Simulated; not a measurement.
# Hg3O: a trial structure relaxed, part 2 of 3

Where does Hg3O go from the start given, Cu3Au (L1_2) type (Pm-3m, No. 221)?

DFT PBE, scalar-relativistic, plane waves, PAW.

## (3) Full relaxation

The input, input.yaml:

```yaml
crystal:
  lattice:
    - [4.324724172, 0.0, 0.0]
    - [0.0, 4.324724172, 0.0]
    - [0.0, 0.0, 4.324724172]
  atoms:
    - { symbol: Hg, position: [0.0, 0.5, 0.5] }
    - { symbol: Hg, position: [0.5, 0.0, 0.5] }
    - { symbol: Hg, position: [0.5, 0.5, 0.0] }
    - { symbol: O, position: [0.0, 0.0, 0.0] }
basis:
  ecutwfc: 420
kpoints:
  mp_grid: { grid: [12, 12, 12] }
hamiltonian:
  xc: pbe
scf:
  occupations: { method: gaussian, width: 0.1 }
output:
  forces: true
  stress: true
  eigenvalues: true
  write_density: true
  write_potential: true
  elf: true
  volumetric_format: npy
relax:
  adjacent_minimum: "off"
  f_tol: 0.01
  max_steps: 80
  cell: { stress_tol: 0.05 }
```

The run is started by

```sh
> dft run input.yaml --threads 1 --pin off --max-ram 2560MiB --backend cpu --events-out ev --progress --plain --runs-dir out
```

The program printed:

```text
Warning: RAYON_NUM_THREADS=1 ignored (pool sized by the plan → 1); use --threads N
Engine: dft, x86_64-unknown-linux-gnu
Pseudopotentials: kind: paw
Pseudopotential: Hg, paw, valence charge 20, recommended cutoff 420 eV (normal), Hg.paw
Pseudopotential: O, paw, valence charge 6, recommended cutoff 420 eV (normal), O.paw
Functional definition: PBE
  parameter kappa = 0.804
  parameter beta = 0.06672455060314922
  exchange = pbe_x(kappa = kappa, mu = beta*pi^2/3)
  correlation = pbe_c(beta = beta)
Crystal: 4 atoms, lattice volume = 80.886 Å³
Basis set: ecut = 420 eV, 1575 PW (Γ), exchange–correlation on 60×60×60 points (8 copies of the dense FFT grid, shifted against one another)
Bands: 40, of which v1, the nominal top of the filled ones, is band 33 counted from 1 (32 counted from 0)
Symmetry: 48 space group operations
Space group: Pm-3m (ITA 221), of the structure as read, at distance tolerance 4.3e-5 Å
k-points: 84 of 1728
Non-local potential: Hg, projectors of the file, l = 0: 3, l = 1: 2, l = 2: 2, l = 3: 1
Non-local potential: O, projectors of the file, l = 0: 2, l = 1: 2, l = 2: 1
PAW form: soft (Blöchl's): semilocal exchange-correlation on the pseudo side does not see the compensation charge
PAW one-centre angular grid: Hg, 590 points (default); XC on 64 Gauss nodes
PAW one-centre angular grid: O, 110 points (default); XC on 64 Gauss nodes
Initial density: superposition of atomic densities (neutral atoms: chi_scale 0, normalization atom), corrected by the library's trained network
Initial wavefunctions: pseudopotential atomic-orbital guess
Functional: x = pbe(κ = 0.804, μ = 0.2195149727645171), c = pbe(β = 0.06672455060314922)
SCF iter   1: F=—  HF=-42003.884578 eV  |F-HF|=—  |Δ(HF+E_count)|=         —  Δρ=9.54e-3  dr2=1.10e-1  ethr=1.77e-3  ⟨swp⟩=6.3  Hψ=12121  notcnv=0  defer=48
preconditioner: auto → Kerker (q_TF=auto, 2.637 Å⁻¹)  [metal: Δε(μ)=0.026 eV  Ē_g=11.294 eV  σ=0.100 eV  W_gap=0.14  n_scr=26 (ndim 8)  ℏωp=26.8 eV  f_vac=0.000  D(μ)=2.90/eV (n_scr^D=26)]
SCF iter   2: F=—  HF=-42003.878603 eV  |F-HF|=—  |Δ(HF+E_count)|=   5.98e-3  Δρ=4.48e-3  dr2=2.73e-2  ethr=1.66e-4  ⟨swp⟩=1.0  Hψ=4032  notcnv=0  defer=58
SCF iter   3: F=—  HF=-42003.875918 eV  |F-HF|=—  |Δ(HF+E_count)|=   2.68e-3  Δρ=5.13e-4  dr2=3.39e-4  ethr=4.14e-5  ⟨swp⟩=1.7  Hψ=3289  notcnv=0  defer=58
SCF iter   4: F=—  HF=-42003.875879 eV  |F-HF|=—  |Δ(HF+E_count)|=   3.84e-5  Δρ=1.26e-4  dr2=1.19e-5  ethr=5.14e-7  ⟨swp⟩=2.0  Hψ=3448  notcnv=0  defer=58
SCF iter   5: F=—  HF=-42003.875802 eV  |F-HF|=—  |Δ(HF+E_count)|=   7.75e-5  Δρ=3.24e-5  dr2=1.11e-6  ethr=1.81e-8  ⟨swp⟩=2.8  Hψ=5416  notcnv=0  defer=58
SCF iter   6: F=-42003.875802 eV  HF=-42003.875802 eV  |F-HF|=1.66e-8  |Δ(HF+E_count)|=   1.81e-7  Δρ=8.52e-6  dr2=9.60e-8  ethr=1.52e-10  ⟨swp⟩=10.8  Hψ=22942  notcnv=0
SCF 1 converged in 6 iterations: F = -42003.875802 eV  dr2 = 9.60e-8
relax step   1: F+E_penalty+E_count = -42003.87580194 eV  Δ(F+E_penalty+E_count) = +0.000e0 eV  max|allowed force component| = 5.470e-29 eV/Å  Δτ_max = 0.0000 Å  P = -1.725 GPa  Ω = 80.886 Å³  (6 SCF iters, dr2 threshold 1.00e-7 eV, accepted)
Crystal: 4 atoms, lattice volume = 76.708 Å³
Basis set: ecut = 420 eV, 1503 PW (Γ), exchange–correlation on 60×60×60 points (8 copies of the dense FFT grid, shifted against one another)
Initial density: handed on by an earlier stage of this run
Initial wavefunctions: those handed on with the density
iter 1 solved again at ethr=4.43e-6 eV; its pass at ethr=3.10e-3 eV (dr2=2.92e-3 eV) is discarded
SCF iter   1: F=—  HF=-42003.889986 eV  |F-HF|=—  |Δ(HF+E_count)|=         —  Δρ=2.13e-3  dr2=3.05e-3  ethr=4.43e-6  ⟨swp⟩=1.8  Hψ=17055  notcnv=0
preconditioner: auto → Kerker (q_TF=auto, 2.661 Å⁻¹)  [metal: Δε(μ)=0.029 eV  Ē_g=11.619 eV  σ=0.100 eV  W_gap=0.16  n_scr=26 (ndim 8)  ℏωp=27.5 eV  f_vac=0.000  D(μ)=2.76/eV (n_scr^D=18)]
SCF iter   2: F=—  HF=-42003.889438 eV  |F-HF|=—  |Δ(HF+E_count)|=   5.48e-4  Δρ=9.70e-4  dr2=6.81e-4  ethr=4.43e-6  ⟨swp⟩=1.7  Hψ=4365  notcnv=0
SCF iter   3: F=—  HF=-42003.889314 eV  |F-HF|=—  |Δ(HF+E_count)|=   1.23e-4  Δρ=2.49e-4  dr2=5.54e-5  ethr=1.03e-6  ⟨swp⟩=2.0  Hψ=4652  notcnv=0
SCF iter   4: F=—  HF=-42003.889278 eV  |F-HF|=—  |Δ(HF+E_count)|=   3.69e-5  Δρ=5.37e-5  dr2=5.11e-6  ethr=8.39e-8  ⟨swp⟩=2.2  Hψ=4890  notcnv=0
iter 5 did not close the SCF: its close was put off for the readings that it lacked (scf_convergence_deferred on its scf_iter line)
SCF iter   5: F=-42003.889276 eV  HF=-42003.889276 eV  |F-HF|=6.73e-8  |Δ(HF+E_count)|=   1.14e-6  Δρ=1.84e-5  dr2=3.57e-7  ethr=7.74e-9  ⟨swp⟩=2.0  Hψ=4936  notcnv=0
SCF iter   6: F=-42003.889276 eV  HF=-42003.889276 eV  |F-HF|=2.55e-9  |Δ(HF+E_count)|=   1.40e-9  Δρ=4.82e-6  dr2=2.56e-8  ethr=5.41e-10  ⟨swp⟩=5.6  Hψ=19983  notcnv=0
SCF 2 converged in 6 iterations: F = -42003.889276 eV  dr2 = 2.56e-8
relax step   2: F+E_penalty+E_count = -42003.88927637 eV  Δ(F+E_penalty+E_count) = -1.347e-2 eV  max|allowed force component| = 1.364e-29 eV/Å  Δτ_max = 0.0000 Å  P = +1.300 GPa  Ω = 76.708 Å³  energy of the carried Pulay correction = +5.468e-3 eV  (6 SCF iters, dr2 threshold 4.00e-7 eV, accepted)
Crystal: 4 atoms, lattice volume = 78.450 Å³
Basis set: ecut = 420 eV, 1551 PW (Γ), exchange–correlation on 60×60×60 points (8 copies of the dense FFT grid, shifted against one another)
iter 1 solved again at ethr=9.31e-7 eV; its pass at ethr=3.10e-3 eV (dr2=6.15e-4 eV) is discarded
SCF iter   1: F=—  HF=-42003.893477 eV  |F-HF|=—  |Δ(HF+E_count)|=         —  Δρ=9.48e-4  dr2=6.45e-4  ethr=9.31e-7  ⟨swp⟩=1.9  Hψ=15491  notcnv=0
preconditioner: auto → Kerker (q_TF=auto, 2.651 Å⁻¹)  [metal: Δε(μ)=0.049 eV  Ē_g=11.495 eV  σ=0.100 eV  W_gap=0.27  n_scr=26 (ndim 8)  ℏωp=27.2 eV  f_vac=0.000  D(μ)=2.83/eV (n_scr^D=26)]
SCF iter   2: F=—  HF=-42003.893367 eV  |F-HF|=—  |Δ(HF+E_count)|=   1.11e-4  Δρ=4.29e-4  dr2=1.44e-4  ethr=9.31e-7  ⟨swp⟩=1.3  Hψ=3893  notcnv=0
SCF iter   3: F=—  HF=-42003.893285 eV  |F-HF|=—  |Δ(HF+E_count)|=   8.17e-5  Δρ=1.09e-4  dr2=1.01e-5  ethr=2.18e-7  ⟨swp⟩=2.0  Hψ=4656  notcnv=0
SCF iter   4: F=—  HF=-42003.893286 eV  |F-HF|=—  |Δ(HF+E_count)|=   1.03e-6  Δρ=2.38e-5  dr2=1.02e-6  ethr=1.54e-8  ⟨swp⟩=2.4  Hψ=5250  notcnv=0
iter 5 did not close the SCF: its close was put off for the readings that it lacked (scf_convergence_deferred on its scf_iter line)
SCF iter   5: F=-42003.893286 eV  HF=-42003.893286 eV  |F-HF|=3.24e-8  |Δ(HF+E_count)|=   2.17e-7  Δρ=7.51e-6  dr2=8.76e-8  ethr=1.55e-9  ⟨swp⟩=2.1  Hψ=4931  notcnv=0
SCF iter   6: F=-42003.893286 eV  HF=-42003.893286 eV  |F-HF|=6.62e-10  |Δ(HF+E_count)|=   6.48e-9  Δρ=3.04e-6  dr2=7.68e-9  ethr=1.33e-10  ⟨swp⟩=5.3  Hψ=18610  notcnv=0
SCF 3 converged in 6 iterations: F = -42003.893286 eV  dr2 = 7.68e-9
relax step   3: F+E_penalty+E_count = -42003.89328568 eV  Δ(F+E_penalty+E_count) = -4.009e-3 eV  max|allowed force component| = 6.475e-30 eV/Å  Δτ_max = 0.0000 Å  P = -0.100 GPa  Ω = 78.450 Å³  energy of the carried Pulay correction = +3.154e-3 eV  (6 SCF iters, dr2 threshold 4.00e-7 eV, accepted)
[... 12 lines left out ...]
relax step   4: F+E_penalty+E_count = -42003.89349446 eV  Δ(F+E_penalty+E_count) = -2.088e-4 eV  max|allowed force component| = 1.024e-29 eV/Å  Δτ_max = 0.0000 Å  P = -0.005 GPa  Ω = 78.323 Å³  energy of the carried Pulay correction = +3.321e-3 eV  (6 SCF iters, accepted)
[... 11 lines left out ...]
relax step   5: F+E_penalty+E_count = -42003.89052055 eV  Δ(F+E_penalty+E_count) = +2.974e-3 eV  max|allowed force component| = 7.165e-30 eV/Å  Δτ_max = 0.0000 Å  P = -0.052 GPa  Ω = 78.323 Å³  stress off target by 5.15e-2 GPa  SCF on the basis re-selected at this cell (its energy is not comparable with the rows above)  (6 SCF iters)
[... 13 lines left out ...]
relax step   6: F+E_penalty+E_count = -42003.89062003 eV  Δ(F+E_penalty+E_count) = -9.948e-5 eV  max|allowed force component| = 5.654e-30 eV/Å  Δτ_max = 0.0000 Å  P = -0.001 GPa  Ω = 78.256 Å³  energy of the carried Pulay correction = +8.841e-5 eV  (6 SCF iters, accepted)
iter 1 solved again at ethr=5.36e-8 eV; its pass at ethr=3.10e-3 eV (dr2=3.54e-5 eV) is discarded
SCF iter   1: F=—  HF=-42003.890635 eV  |F-HF|=—  |Δ(HF+E_count)|=         —  Δρ=2.48e-6  dr2=8.11e-10  ethr=5.36e-8  ⟨swp⟩=3.0  Hψ=20785  notcnv=0
eigensolver tolerance schedule: the retry pair's looser diagonalisation over-reported the residual by 43620.61 of it (diagonalisation noise at 3.06 of the residual, at the tolerance the schedule requests for it); recorded, not acted on — ethr = c·dr2/N_el stays at c = 1.0e-1
SCF iter   2: F=—  HF=-42003.890576 eV  |F-HF|=—  |Δ(HF+E_count)|=   5.88e-5  Δρ=1.14e-6  dr2=3.06e-10  ethr=1.23e-12  ⟨swp⟩=3.0  Hψ=7912  notcnv=0
iter 3 did not close the SCF: its close was put off for the readings that it lacked (scf_convergence_deferred on its scf_iter line)
SCF iter   3: F=-42003.890576 eV  HF=-42003.890576 eV  |F-HF|=4.37e-11  |Δ(HF+E_count)|=  1.89e-10  Δρ=3.96e-7  dr2=2.56e-11  ethr=1.00e-12  ⟨swp⟩=1.9  Hψ=3566  notcnv=0
iter 4 did not close the SCF: its close was put off for the readings that it lacked (scf_convergence_deferred on its scf_iter line)
SCF iter   4: F=-42003.890576 eV  HF=-42003.890576 eV  |F-HF|=7.28e-12  |Δ(HF+E_count)|=  4.37e-11  Δρ=7.05e-8  dr2=2.49e-12  ethr=1.00e-12  ⟨swp⟩=1.0  Hψ=3360  notcnv=0
iter 5 did not close the SCF: its close was put off for the readings that it lacked (scf_convergence_deferred on its scf_iter line)
SCF iter   5: F=-42003.890576 eV  HF=-42003.890576 eV  |F-HF|=1.46e-11  |Δ(HF+E_count)|=  7.28e-12  Δρ=1.54e-8  dr2=3.31e-13  ethr=1.00e-12  ⟨swp⟩=1.0  Hψ=3360  notcnv=0
iter 6 did not close the SCF: its close was put off for the readings that it lacked (scf_convergence_deferred on its scf_iter line)
SCF iter   6: F=-42003.890576 eV  HF=-42003.890576 eV  |F-HF|=1.46e-11  |Δ(HF+E_count)|=  7.28e-12  Δρ=7.59e-9  dr2=6.02e-14  ethr=1.00e-12  ⟨swp⟩=1.0  Hψ=3360  notcnv=0
SCF iter   7: F=-42003.890576 eV  HF=-42003.890576 eV  |F-HF|=1.46e-11  |Δ(HF+E_count)|=    0.00e0  Δρ=4.39e-9  dr2=1.20e-14  ethr=1.00e-12  ⟨swp⟩=2.2  Hψ=8854  notcnv=0
SCF 7 converged in 7 iterations: F = -42003.890576 eV  dr2 = 1.20e-14
relax step   7: F+E_penalty+E_count = -42003.89057604 eV  Δ(F+E_penalty+E_count) = +4.399e-5 eV  max|allowed force component| = 2.256e-29 eV/Å  Δτ_max = 0.0000 Å  P = -0.002 GPa  Ω = 78.256 Å³  stress off target by 2.12e-3 GPa  SCF on the basis re-selected at this cell (its energy is not comparable with the rows above)  (7 SCF iters)
basis re-selected at this cell: Δ(F+E_penalty+E_count) = +4.399e-5 eV, ΔP = -0.001 GPa vs the last step (what re-selecting the basis moved, of the pressure what is left beyond the Pulay correction that the steps carried, after the strain that the cell walked since its last selection, with what the two solves' SCF thresholds leave and, on support functions, any second-order correction that the steps lacked; it is no measure of the basis error at this ecutwfc). This SCF's stress stands 2.12e-3 GPa from its target on what of the cell is left free (relax.cell.stress_tol is 5.00e-2 GPa) and its largest allowed force component is 2.26e-29 eV/Å (relax.f_tol is 1.00e-2 eV/Å): within both
SCF converged after 7 iterations
Free energy (F): -42003.890576 eV
Harris-Foulkes:  -42003.890576 eV  (|F-HF|=1.46e-11)
Internal energy: -42003.876480 eV  (E = F + TS)
E sigma→0 (E₀):  -42003.883528 eV
Entropy (-TS):   -0.014096 eV (-3.524 meV/atom)
Fermi energy:    13.445554 eV
--- Per-component energies (eV) ---
  E_band       = -1189.348643
  E_kinetic    = 1979.364592
  E_local      = -7930.950220  (includes V_loc(G=0)·N_el)
  E_nonlocal   = 267.128278
  E_hartree    = 3365.996471
  E_xc         = -732.875414
  E_vxc        = -878.100559  (∫ρ·V_xc dr)
  E_paw        = -29990.285354  (= ΣΔE_a)
  E_vpaw       = -1358.788535  (= ΣTr[D̂ρ^β])
  E_aug_tail   = 0.004858  (compensation charges beyond the density's cutoff)
  E_ewald      = -8962.259690
  E_smearing   = -0.014096  (= −TS)
  E_closure    = 0.000000  (closes the sum)
  Σ components = -42003.890576   (vs F -42003.890576, Δ=0.00e0)
--- Forces (eV/Å), atoms counted from 1 ---
  atom   1  Hg    -0.00000000    -0.00000000     0.00000000
  atom   2  Hg     0.00000000    -0.00000000    -0.00000000
  atom   3  Hg     0.00000000     0.00000000     0.00000000
  atom   4  O      0.00000000    -0.00000000    -0.00000000
  max |Σ_I F_I| component: 1.07e-29 eV/Å
--- Stress (GPa, compression-positive) ---
       -0.002117      -0.000000      -0.000000
       -0.000000      -0.002117      -0.000000
       -0.000000      -0.000000      -0.002117
  P = ⅓ Tr σ = -0.0021 GPa (-0.021 kbar)
--- Band table (eV; the first three rows and the last of 84) ---
  k-point 0: bands = ["-101.1512", "-101.1478", "-101.1478", "-49.6818", "-49.6818", "-49.6818", "-49.5668", "-49.5668", "-49.5668", "-49.5661", "-49.5661", "-49.5661", "-2.5094", "4.4214", "5.5944", "5.5944", "5.5944", "6.1158", "6.1158", "6.7306", "7.3177", "7.3177", "7.3177", "7.6134", "7.6134", "8.1207", "8.2512", "8.2512", "8.2512", "11.5545", "11.5545", "11.5545", "15.4406", "15.4406", "16.1120", "16.1120", "16.1120", "22.7919", "22.7919", "22.7919"]
  k-point 1: bands = ["-101.1511", "-101.1478", "-101.1478", "-49.6816", "-49.6816", "-49.6813", "-49.5669", "-49.5669", "-49.5668", "-49.5665", "-49.5662", "-49.5662", "-2.5043", "4.4677", "5.6019", "5.6228", "5.6228", "6.1201", "6.1480", "6.7427", "7.3057", "7.3057", "7.3081", "7.5822", "7.6142", "8.0950", "8.1780", "8.1780", "8.2513", "11.4759", "11.6132", "11.6132", "14.6676", "15.4496", "16.1741", "16.1741", "17.0163", "22.4520", "22.6793", "22.6793"]
  k-point 2: bands = ["-101.1510", "-101.1480", "-101.1478", "-49.6809", "-49.6809", "-49.6801", "-49.5679", "-49.5674", "-49.5674", "-49.5668", "-49.5663", "-49.5663", "-2.4902", "4.6013", "5.6226", "5.7071", "5.7071", "6.1207", "6.2415", "6.7969", "7.2698", "7.2698", "7.2813", "7.4923", "7.6160", "7.9828", "7.9828", "8.0197", "8.2514", "11.1906", "11.7661", "11.7661", "13.9011", "15.4762", "16.3468", "16.3468", "18.2056", "21.7236", "22.3829", "22.3829"]
  k-point 83: bands = ["-101.1489", "-101.1489", "-101.1489", "-49.7216", "-49.6512", "-49.6512", "-49.5933", "-49.5933", "-49.5933", "-49.5472", "-49.5472", "-49.5472", "-2.4043", "5.4344", "5.4344", "5.4344", "6.4527", "6.4527", "6.4527", "6.4639", "7.2012", "7.2012", "7.2012", "7.5734", "7.5734", "8.0988", "8.0988", "8.0988", "10.8679", "10.8679", "10.8679", "11.5978", "12.7155", "12.7155", "12.7155", "16.7472", "16.7472", "16.7472", "25.3136", "27.5186"]
--- Relaxed structure (5 steps of the walk, 5 accepted, 2 SCFs on fresh bases) ---
  F+E_penalty+E_count = -42003.89057604 eV   max|allowed force component| = 2.256e-29 eV/Å   (the final SCF, on the basis selected at the relaxed cell)
  cell:  # Å, volume = 78.2558 Å³
    - [4.277325020496273, 2.527783052008247e-34, 5.73766629265364e-34]
    - [3.8117363482664044e-34, 4.277325020496273, 0.0]
    - [3.1697597001373255e-34, 0.0, 4.277325020496273]
  atoms:
    - { symbol: Hg, position: [1.4380451865601675e-35, 0.5, 0.5] }
    - { symbol: Hg, position: [0.5, -1.855542176207225e-36, 0.5] }
    - { symbol: Hg, position: [0.5, 0.5, 1.2756852461357118e-36] }
    - { symbol: O, position: [-4.174969896536082e-36, 4.63885544013746e-37, -5.7985693004178125e-37] }
```

Run time: 2 min. Hardware: 1 thread of Intel Xeon Platinum 8259CL at 2.50GHz (Skylake/Cascade Lake), shared host; peak memory 0.54 GiB.

Step by step:

```csv
step,E - E(step 1) (eV/cell),largest force component (eV/Å),pressure (GPa),volume (Å³)
1,0.0000,0.0000,-1.72,80.89
2,-0.0135,0.0000,1.30,76.71
3,-0.0175,0.0000,-0.10,78.45
4,-0.0177,0.0000,-0.01,78.32
5,-0.0147,0.0000,-0.05,78.32
6,-0.0148,0.0000,0.00,78.26
7,-0.0148,0.0000,0.00,78.26
```

Step 1 is the start. Steps 5, 7 each repeat the geometry before them on a plane-wave basis chosen anew, so the energy can jump there without any move.

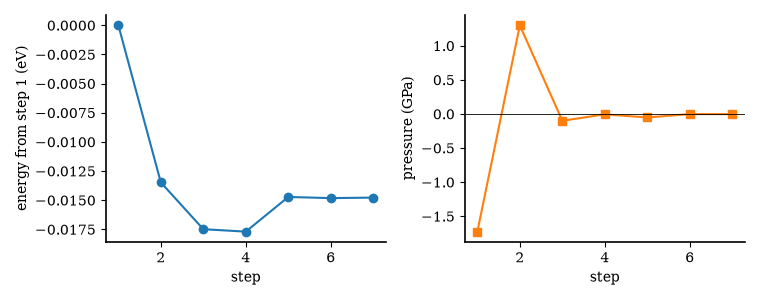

Energy and pressure along the relaxation.

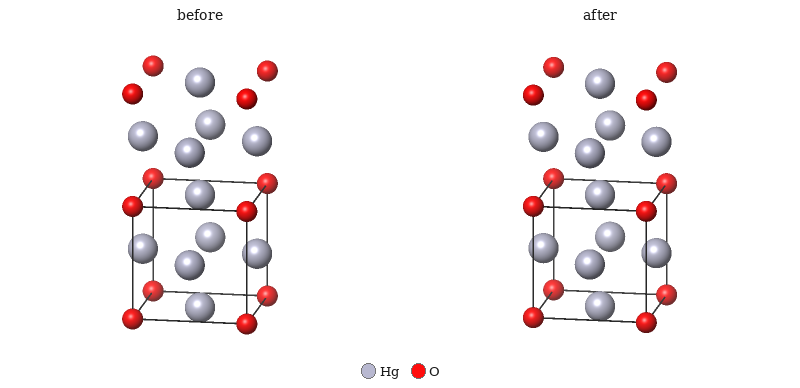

Before and after, at one scale. The change is too small to see at this scale.

|  | before | after | change |
| --- | --- | --- | --- |
| a (Å) | 4.325 | 4.277 | -1.1 % |
| b (Å) | 4.325 | 4.277 | -1.1 % |
| c (Å) | 4.325 | 4.277 | -1.1 % |
| volume (Å³/atom) | 20.22 | 19.56 | -3.3 % |
| shortest distance (Å) | 3.058 | 3.025 | -1.1 % |
| space group (0.01 Å) | Pm-3m | Pm-3m | same |

The run keeps the 48 symmetry operations of the start, so it could not have lowered the symmetry.

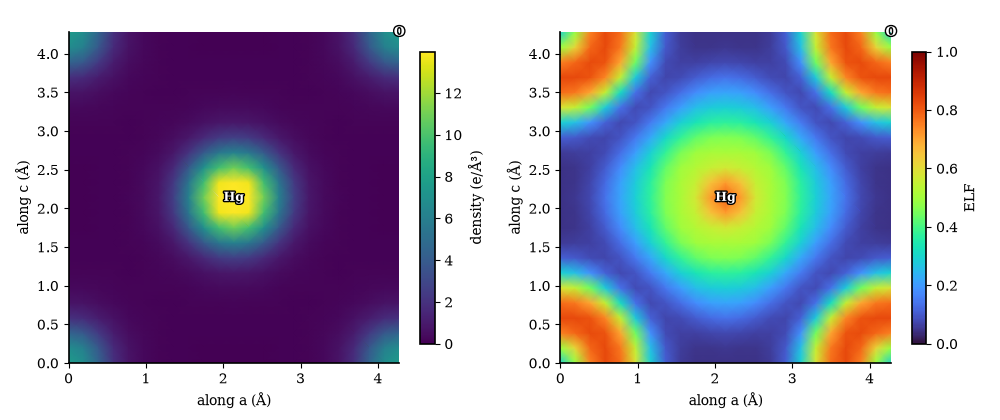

Density (left) and ELF (right) in a lattice plane of the grid's cell (edges 4.28 and 4.28 Å, at 0.000 of the third edge), which holds Hg and O. Only atoms in the plane are labelled; the density scale stops at 13.99 e/Å³. Both are smooth fields of the valence electrons: close to the nuclei they are not physical.

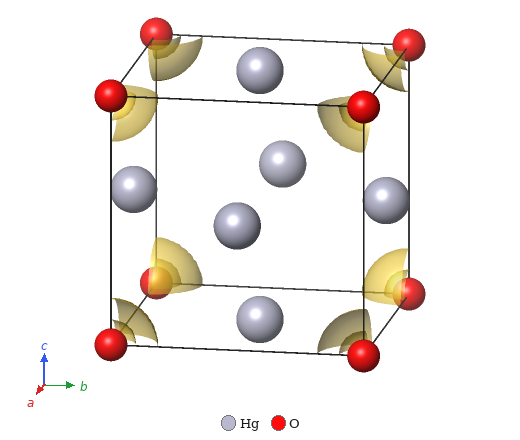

Surface of ELF = 0.77, drawn in one cell.

The highest ELF values outside the cores: 0.83 in the shell around O, 0.6 Å from O.

## (4) The same system, input altered

input.yaml, as its differences from that of step 3:

```diff
@@ -18,10 +18,7 @@
   occupations: { method: gaussian, width: 0.1 }
+  max_iter: 80
 output:
   forces: true
+  eigenvalues: true
   stress: true
-  eigenvalues: true
-  write_density: true
-  write_potential: true
-  elf: true
-  volumetric_format: npy
 relax:
@@ -31 +28,2 @@
   cell: { stress_tol: 0.05 }
+total_charge: 4
```

The run is started by

```sh
> dft run input.yaml --threads 1 --pin off --max-ram 2560MiB --backend cpu --events-out ev --progress --plain --runs-dir out
```

The program printed, shortened:

```text
Warning: RAYON_NUM_THREADS=1 ignored (pool sized by the plan → 1); use --threads N
[...]
[... 4 set-up lines as earlier in the session ...]
[...]
Crystal: 4 atoms, lattice volume = 80.886 Å³
[...]
  cell:  # Å, volume = 68.7828 Å³
    - [4.097256928671411, 8.425943506694157e-34, -9.629649721936176e-34]
    - [1.131483842327501e-33, 4.097256928671411, 0.0]
    - [-9.629649721936176e-34, 0.0, 4.097256928671411]
  atoms:
    - { symbol: Hg, position: [3.455947303179759e-35, 0.5, 0.5] }
    - { symbol: Hg, position: [0.5, -1.1887067066729343e-36, 0.5] }
    - { symbol: Hg, position: [0.5, 0.5, -2.3194277202794246e-37] }
    - { symbol: O, position: [-9.973539196924792e-36, -2.9282774969004854e-36, 6.958283160956181e-37] }
```

Wall time 1.7 min (1 thread of Intel Xeon Platinum 8259CL at 2.50GHz (Skylake/Cascade Lake), shared host); peak memory 0.52 GiB.

## (5) A look at that input

The run converged and reported no error. Convergence says nothing about whether the input makes sense.

Look at the input: total_charge is 4. The net charge is not the one intended, so the run treats another number of electrons.

To undo it: delete total_charge (the default then holds).

| run | ending | energy change | pressure (GPa) | gap (eV) | force (eV/Å) | cycles | time |
| --- | --- | --- | --- | --- | --- | --- | --- |
| step 3 | converged | - | 0.0 | 0.00 | 0.00 | - | 2 min |
| altered | converged | not comparable | 0.0 | 0.00 | 0.00 | - | 1.7 min |

After a change of charge the difference of the totals has no physical meaning; the final volume goes from 78.26 to 68.78 Å³. A charged periodic cell is neutralised by a uniform background, so its energy and pressure also depend on the cell's size.

(Continued in part 3 of 3.)
